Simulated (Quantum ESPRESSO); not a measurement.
# Tunnel barriers of the cubic perovskite type: gap and decay constant of 5 compounds

Does a wider gap make a better tunnel barrier, and where in the zone does the slowest state leak through?

How it was computed: Quantum ESPRESSO 7.5 (pw.x, pwcond.x with ikind = 0), PBE with GBRV files. Lattice constants step by 3 %; the row is the one of least energy. κ is the slowest decay along [001] at mid-gap among three points across the current; slopes come from the two neighbouring lattice constants. m* is the mass that a two-band model, κ = 0.5123 √(m* E_g/4), would need.

Results:

| compound | a (Å) | gap (eV) | κ (1/Å) | at k across | m* | d ln E_g/d ln a | d ln κ/d ln a |
| --- | --- | --- | --- | --- | --- | --- | --- |
| LiZnF3 | 4.070 | 3.18 | 0.405 | (0, 0) | 0.79 | −0.2 | −1.1 |
| LiMgBr3 | 5.282 | 2.81 | 0.245 | (0, 0) | 0.33 | −3.0 | −2.2 |
| NaGeF3 | 4.434 | 1.73 | 0.164 | (1/2, 1/2) | 0.24 | +12.6 | +6.3 |
| KMgI3 | 5.928 | 1.12 | 0.143 | (0, 0) | 0.28 | −4.8 | −3.4 |
| NaBeBr3 | 5.025 | 0.93 | 0.154 | (0, 0) | 0.39 | −4.3 | −4.7 |

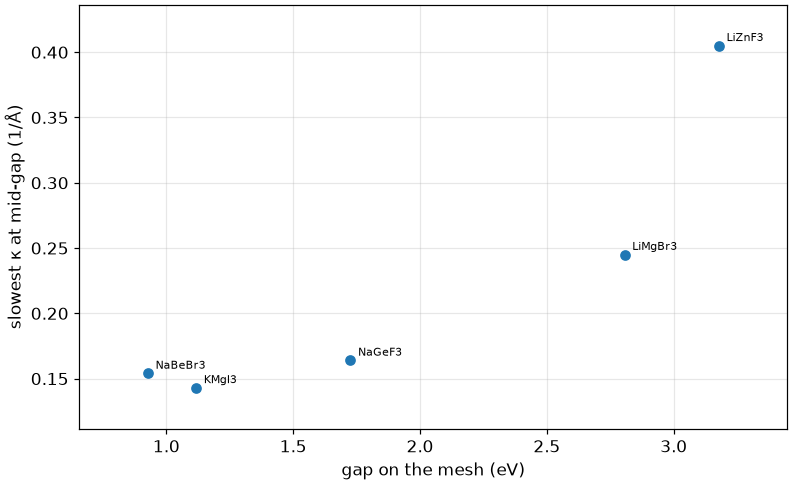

Decay constant against the gap.

**Answer.** Gaps run from 0.93 to 3.18 eV and κ from 0.143 (KMgI3) to 0.405 1/Å (LiZnF3). The rows are too few for a correlation. The two-band mass spans 0.24 to 0.79. The slowest decay lies at (0, 0) in 4 and (1/2, 1/2) in 1 of the compounds. Stretching narrows the gap in 4 and widens it in 1; κ changes in the same sense as the gap in 5 of 5. By hand, 10 Å of LiZnF3 pass exp(−2 × 0.405 × 10) = 0.000304 of that channel.

Caveats: The structure type is imposed and its stability untested; many of these compounds are model structures or distort in reality. Local and semilocal gaps and decay constants are too small, and spin-orbit coupling is left out. The lattice constant is the nearest on the grid, up to half a step from the minimum. Rows were grouped by gap. Of 61 compounds run in this type, 5 at this level had their minimum inside the range and sound runs about it; the others are left out.

Wall times in the study that this comes from, which may hold more runs than are used here (PBE, 5 atoms), on shared hosts:

| program | run | formula | k-mesh | cutoff | hardware | runs | wall time |
| --- | --- | --- | --- | --- | --- | --- | --- |
| Quantum ESPRESSO's pw.x | SCF | LiZnF3 | 6×6×6 | 40 Ry | 2 MPI ranks of AMD EPYC 9R45 (Zen 5) | 3 | 4.2 to 4.4 s each |
| Quantum ESPRESSO's pwcond.x | complex bands | LiZnF3 | – | – | 2 MPI ranks of AMD EPYC 9R45 (Zen 5) | 3 | 36 to 43 s each |
| Quantum ESPRESSO's pw.x | SCF | LiMgBr3 | 6×6×6 | 40 Ry | 4 MPI ranks of AMD EPYC 9R45 (Zen 5) | 3 | 4.3 to 6.4 s each |
| Quantum ESPRESSO's pwcond.x | complex bands | LiMgBr3 | – | – | 4 MPI ranks of AMD EPYC 9R45 (Zen 5) | 3 | 2.1 to 2.7 min each |
| Quantum ESPRESSO's pw.x | SCF | NaGeF3 | 6×6×6 | 40 Ry | 2 MPI ranks of Intel Xeon Platinum 8488C (Sapphire Rapids) | 3 | 8.6 to 9.6 s each |
| Quantum ESPRESSO's pwcond.x | complex bands | NaGeF3 | – | – | 2 MPI ranks of Intel Xeon Platinum 8488C (Sapphire Rapids) | 3 | 2.1 to 2.6 min each |
| Quantum ESPRESSO's pw.x | SCF | KMgI3 | 6×6×6 | 40 Ry | 4 MPI ranks of Arm Neoverse V2 | 3 | 19 to 23 s each |
| Quantum ESPRESSO's pwcond.x | complex bands | KMgI3 | – | – | 4 MPI ranks of Arm Neoverse V2 | 3 | 7.5 to 11 min each |
| Quantum ESPRESSO's pw.x | SCF | NaBeBr3 | 6×6×6 | 40 Ry | 4 MPI ranks of Intel Xeon Platinum 8488C (Sapphire Rapids) | 3 | 8.7 to 9.4 s each |
| Quantum ESPRESSO's pwcond.x | complex bands | NaBeBr3 | – | – | 4 MPI ranks of Intel Xeon Platinum 8488C (Sapphire Rapids) | 3 | 5.5 to 6.7 min each |

Each time is that of one step. Some steps read the files of earlier runs, which need not all be listed here.
